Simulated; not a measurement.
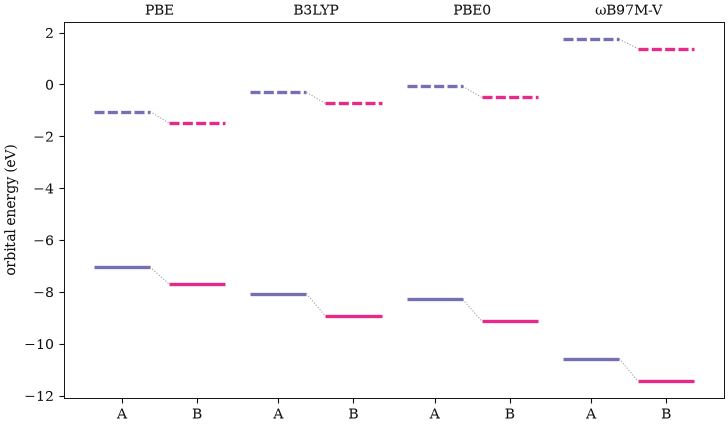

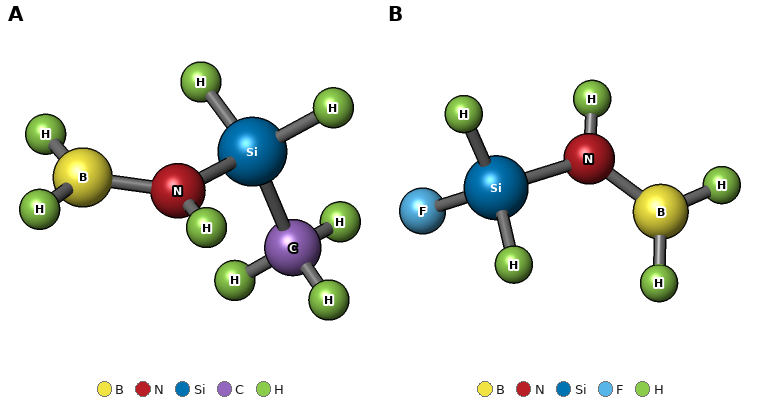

One change: A, CH₈BNSi (SMILES BN[SiH2]C), becomes B, BSiNH₅F (SMILES BN[SiH2]F). CH₃ on Si is replaced by F. HOMO (solid) and LUMO (dashed) computed in def2-TZVPP at PBE0-D4/def2-TZVP geometries, both minima by their frequencies, gas phase. Empty levels above zero depend strongly on the basis.

> What does the change do to HOMO and LUMO?

PBE: the HOMO falls by 0.65 eV, the LUMO falls by 0.44 eV, and the separation goes from 5.99 to 6.20 eV. B3LYP: the HOMO falls by 0.87 eV, the LUMO falls by 0.42 eV, and the separation goes from 7.76 to 8.21 eV. PBE0: the HOMO falls by 0.83 eV, the LUMO falls by 0.42 eV, and the separation goes from 8.22 to 8.62 eV. ωB97M-V: the HOMO falls by 0.87 eV, the LUMO falls by 0.36 eV, and the separation goes from 12.32 to 12.82 eV.

> Do the functionals agree on the effect?

They agree on the direction for both levels; the HOMO shift lies between −0.87 and −0.65 eV and the LUMO shift between −0.44 and −0.36 eV, while the separations themselves differ by up to 6.6 eV between functionals.

Known limits of this run: one conformer of each flexible molecule.
